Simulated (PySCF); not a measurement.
**Spin–spin coupling calculation of C$_{5}$H$_{5}$O$_{3}$P**

System: C$_{5}$H$_{5}$O$_{3}$P.
Method: wB97X/pcseg-1 indirect spin-spin coupling, non-relativistic, IEF-PCM methanol (PySCF 2.14.0).

The geometry comes from this level: GFN2-xTB. It belongs to a series of runs on one base structure; here: solvent methanol; wB97X/pcseg-1. Figures and captions count atoms from 1; the log counts them from 0 in places.

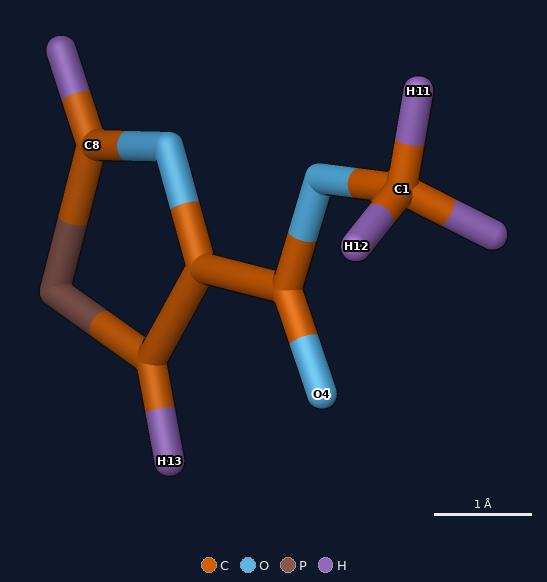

Figure 1. The structure as given in the input (stick view, seen at a tilt; atoms are numbered from 1 in the order of the input).

## Summary

- outcome: converged
- total energy: −760.340769 hartree
- HOMO: −9.41 eV
- LUMO: 0.46 eV
- dipole moment: 2.47 D
- hardware: 1 CPU thread, shared host
- wall time: 49 s
- peak memory: 0.88 GiB

## Notes

Settings chosen away from the usual ones: solvent methanol; wB97X/pcseg-1.

## Input
```
{"job": {"kind": "j", "xc": "wB97X", "basis": "pcseg-1", "solvent": "methanol"}, "charge": 0, "multiplicity": 1}
C     -2.675877     0.425889    -0.397937
O     -1.262308     0.548038    -0.356697
C     -0.602114    -0.480270     0.186532
O     -1.129735    -1.471600     0.626701
C      0.852820    -0.253893     0.181972
C      1.809253    -1.107925     0.664120
P      3.421078    -0.437349     0.454139
C      2.657537     0.924972    -0.259842
O      1.330567     0.884984    -0.334705
H     -3.076986     0.321521     0.612360
H     -3.042632     1.336269    -0.864570
H     -2.964491    -0.450575    -0.981963
H      1.570969    -2.056885     1.106505
H      3.111241     1.816349    -0.658780
```

The first line tells a small driver script what to run in PySCF; the rest is the geometry in Å.

Run as:
```bash
OMP_NUM_THREADS=1 python <driver script> task.json out
```

## The program's output
```
coarse grid: 13416 points
cycle   1  E = -760.0509431789  dE =  2.190e+00  |g| = 9.560e-01  |ddm| = 4.132e+00
cycle   2  E = -760.0154565996  dE =  3.549e-02  |g| = 1.139e+00  |ddm| = 1.671e+00
cycle   3  E = -760.2444384722  dE = -2.290e-01  |g| = 1.038e-01  |ddm| = 8.974e-01
cycle   4  E = -760.2460606675  dE = -1.622e-03  |g| = 6.578e-02  |ddm| = 1.266e-01
cycle   5  E = -760.2469126191  dE = -8.520e-04  |g| = 1.214e-02  |ddm| = 5.933e-02
cycle   6  E = -760.2469574810  dE = -4.486e-05  |g| = 4.398e-03  |ddm| = 1.958e-02
cycle   7  E = -760.2469646678  dE = -7.187e-06  |g| = 1.429e-03  |ddm| = 8.024e-03
final grid: 128456 points
cycle   8  E = -760.3407597361  dE = -8.436e-05  |g| = 5.642e-03  |ddm| = 3.880e-02
cycle   9  E = -760.3407640700  dE = -4.334e-06  |g| = 4.384e-03  |ddm| = 1.141e-02
cycle  10  E = -760.3407686042  dE = -4.534e-06  |g| = 1.057e-03  |ddm| = 4.332e-03
cycle  11  E = -760.3407689713  dE = -3.670e-07  |g| = 4.963e-04  |ddm| = 1.773e-03
cycle  12  E = -760.3407690706  dE = -9.932e-08  |g| = 1.779e-04  |ddm| = 8.377e-04
cycle  13  E = -760.3407690942  dE = -2.361e-08  |g| = 8.884e-05  |ddm| = 5.111e-04
cycle  14  E = -760.3407691006  dE = -6.351e-09  |g| = 3.136e-05  |ddm| = 2.958e-04
cycle  15  E = -760.3407691010  dE = -4.791e-10  |g| = 9.735e-06  |ddm| = 7.182e-05
```

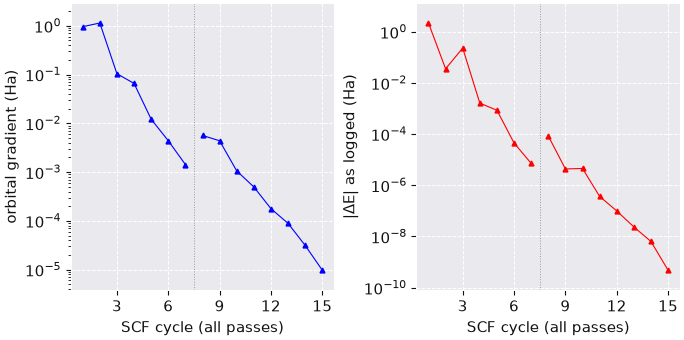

Figure 2. Convergence of the self-consistent field: orbital gradient and size of the energy change against the SCF cycle. The dotted line marks the change from a coarse to the final integration grid. The first 7 cycles use a coarse grid, the final grid takes over at cycle 8, and the field converges after 15 cycles in all.

```
converged SCF energy = -760.3407691010

Indirect spin-spin couplings (Hz)
  i      j    bonds     total        FC       PSO       DSO        SD
  0 C    9 H    1    139.942   139.210    -0.057     0.788         -
  0 C   10 H    1    139.418   138.788    -0.097     0.727         -
  0 C   11 H    1    140.061   139.330    -0.057     0.788         -
  1 O    6 P    4      0.689     0.447    -0.015     0.048     0.210
  1 O    9 H    2     -0.881    -0.342    -0.622     0.083         -
  1 O   10 H    2    -12.610   -12.065    -0.571     0.026         -
  1 O   11 H    2     -0.873    -0.334    -0.623     0.083         -
  2 C    6 P    3      2.671     1.558     0.635    -0.067     0.544
  2 C    9 H    3      1.316     1.559    -0.280     0.037         -
  2 C   10 H    3      6.861     7.142     0.246    -0.526         -
  2 C   11 H    3      1.323     1.567    -0.281     0.037         -
  2 C   12 H    3      1.510     1.497    -0.147     0.161         -
  2 C   13 H    4      0.552     0.587     0.250    -0.285         -
  3 O    6 P    4      2.835     0.882     0.251     0.047     1.654
  3 O    9 H    4     -0.600    -0.756     0.251    -0.095         -
  3 O   10 H    4     -0.449    -0.692    -0.008     0.251         -
  3 O   11 H    4     -0.597    -0.753     0.252    -0.096         -
  4 C    6 P    2    -10.105    -4.612    -0.120     0.016    -5.390
  4 C    9 H    4     -0.554    -0.488     0.125    -0.191         -
  4 C   10 H    4     -0.354    -0.269     0.175    -0.260         -
  4 C   11 H    4     -0.555    -0.489     0.125    -0.192         -
  4 C   12 H    2      4.232     5.659    -1.323    -0.104         -
  4 C   13 H    3      6.456     6.762     0.279    -0.586         -
  5 C    6 P    1     -0.453    23.445   -29.363     0.236     5.228
  5 C    9 H    5      0.165     0.205     0.140    -0.180         -
  5 C   11 H    5      0.163     0.203     0.140    -0.180         -
  5 C   12 H    1    160.690   160.310    -0.654     1.034         -
  5 C   13 H    3      4.978     5.410     0.114    -0.546         -
  6 P    7 C    1     -3.484    30.655   -50.216     0.245    15.831
  6 P    8 O    2     17.023     4.390    15.333     0.030    -2.731
  6 P    9 H    6     -0.501    -0.178    -0.014    -0.297    -0.013
  6 P   10 H    6     -0.288     0.025     0.031    -0.312    -0.032
  6 P   11 H    6     -0.499    -0.177    -0.013    -0.297    -0.013
  6 P   12 H    2     24.473    29.802    -5.323    -0.462     0.456
  6 P   13 H    2     28.137    35.400    -6.759    -0.570     0.066
  7 C   12 H    3      6.817     7.257     0.080    -0.519         -
  7 C   13 H    1    174.731   174.520    -0.835     1.046         -
  8 O   12 H    3     -2.199    -2.594     0.105     0.290         -
  8 O   13 H    2    -15.132   -16.454     1.218     0.105         -
  9 H   10 H    2     -7.827    -7.144     1.970    -2.654         -
  9 H   11 H    2     -8.084    -7.589     1.787    -2.282         -
  9 H   12 H    6     -0.269    -0.088     0.395    -0.576         -
  9 H   13 H    7     -0.327    -0.058     0.531    -0.800         -
 10 H   11 H    2     -7.834    -7.150     1.970    -2.654         -
 10 H   12 H    6     -0.320     0.016     0.687    -1.023         -
 10 H   13 H    7     -0.153    -0.000     0.329    -0.481         -
 11 H   12 H    6     -0.269    -0.087     0.396    -0.578         -
 11 H   13 H    7     -0.327    -0.058     0.531    -0.800         -
 12 H   13 H    4     -0.346     0.718     1.204    -2.268         -
```

Hardware used: one thread of Arm Neoverse V1. The machine was shared with other jobs.
